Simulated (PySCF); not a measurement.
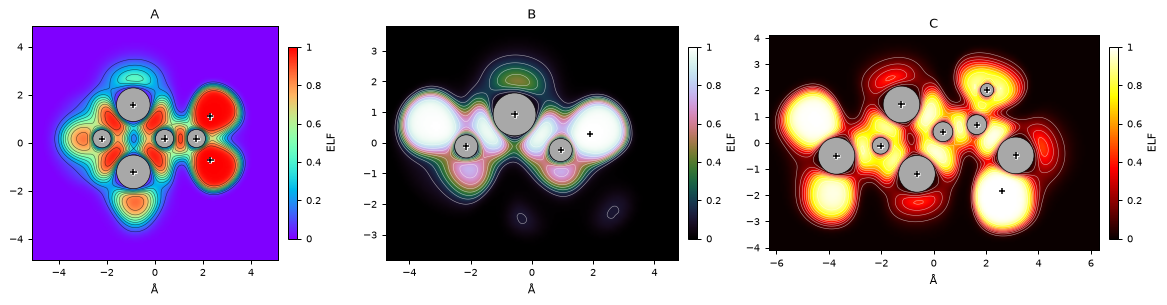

The ELF of 3 systems, each on a plane through atoms (crosses mark nuclei in the plane; grey discs cover the cores).

These are results of PySCF 2.14.0, PBE0/pcSseg-1, SCF density, gas phase, non-relativistic, not measurements.

System 1: C2H8O3SSi (SMILES C[SiH2]CS(=O)(=O)O), the plane of atoms C1, Si2 and C3. Geometry: GFN2-xTB.

| atom | x (Å) | y (Å) | z (Å) |
| --- | --- | --- | --- |
| C | 1.9865 | 0.6390 | -0.6341 |
| Si | 1.2100 | -0.6533 | 0.5084 |
| C | -0.5628 | -1.0085 | -0.0838 |
| S | -1.4223 | 0.4988 | 0.1927 |
| O | -1.0413 | 1.4936 | -0.7626 |
| O | -1.3898 | 0.8740 | 1.5739 |
| O | -2.9420 | 0.0221 | -0.1368 |
| H | 1.2770 | 1.4444 | -0.8110 |
| H | 2.2495 | 0.2113 | -1.5995 |
| H | 2.8912 | 1.0662 | -0.2108 |
| H | 1.8858 | -1.9601 | 0.3944 |
| H | 1.1687 | -0.2602 | 1.9165 |
| H | -1.0792 | -1.7552 | 0.5014 |
| H | -0.6605 | -1.2204 | -1.1389 |
| H | -3.5752 | 0.6163 | 0.2682 |

System 2: C4H7F3Si2, the plane of atoms Si3, C2 and Si5. Geometry: GFN2-xTB.

```xyz
16

C    -1.6385    1.0866   -1.4001
C    -1.0152    0.4335   -0.4310
Si   -1.4405   -1.1617    0.5436
C     0.1243   -0.7469    1.6005
Si    0.6038    0.7452    0.5099
C     2.0697    0.2072   -0.6558
F     1.8543   -0.9926   -1.2355
F     3.2498    0.0986   -0.0083
F     2.2823    1.0765   -1.6658
H    -1.2526    1.9980   -1.8326
H    -2.5722    0.7346   -1.8138
H    -1.3528   -2.3974   -0.2308
H    -2.7024   -1.0993    1.2847
H    -0.1095   -0.4715    2.6250
H     0.8648   -1.5401    1.6572
H     1.0270    2.0384    1.0416
```

System 3: C2H10FNSi4 (SMILES FC([SiH3])=C1[SiH2]N([SiH3])[SiH2]1), the plane of atoms C2, C4 and Si5. Geometry: GFN2-xTB.

```xyz
18

F    -2.3412   -1.9362   -1.2483
C    -1.9869   -0.7621   -0.6167
Si   -3.5025    0.1994   -0.0190
C    -0.7030   -0.4688   -0.5103
Si    0.9085   -1.3125   -1.0421
N     1.6589    0.0948   -0.2830
Si    3.3273    0.5322   -0.1779
Si    0.2402    0.9817    0.2457
H    -3.0219    1.4373    0.5933
H    -4.3636    0.4701   -1.1723
H    -4.2298   -0.6258    0.9482
H     1.2616   -2.5575   -0.3615
H     1.1707   -1.3901   -2.4788
H     4.1055   -0.7057   -0.2287
H     3.5161    1.2404    1.0898
H     3.6925    1.4074   -1.2993
H     0.1691    1.1229    1.7009
H     0.0896    2.2788   -0.4165
```

**Which map belongs to which system?**

Panel A is system 2, C4H7F3Si2: the plane holds C, Si and H. C–C (1.32 Å): the ELF peaks at about 0.90 between the atoms: a multiple bond. Panel B is system 1, C2H8O3SSi: the plane holds C, Si and H. C–Si (1.89 Å): the ELF peaks at about 0.95 between the atoms: a shared electron pair. Panel C is system 3, C2H10FNSi4: the plane holds F, C, Si, N and H. C–C (1.32 Å): the ELF peaks at about 0.90 between the atoms (a multiple bond).

Time and hardware: 3 timed runs behind this (PBE0/pcSseg-1 NMR shielding; inputs of 15 to 18 atoms) needed 88 s to 2.6 min of wall time each, on one thread of Intel Xeon at 2.5 GHz. The hosts were shared with other jobs, which can slow a run.
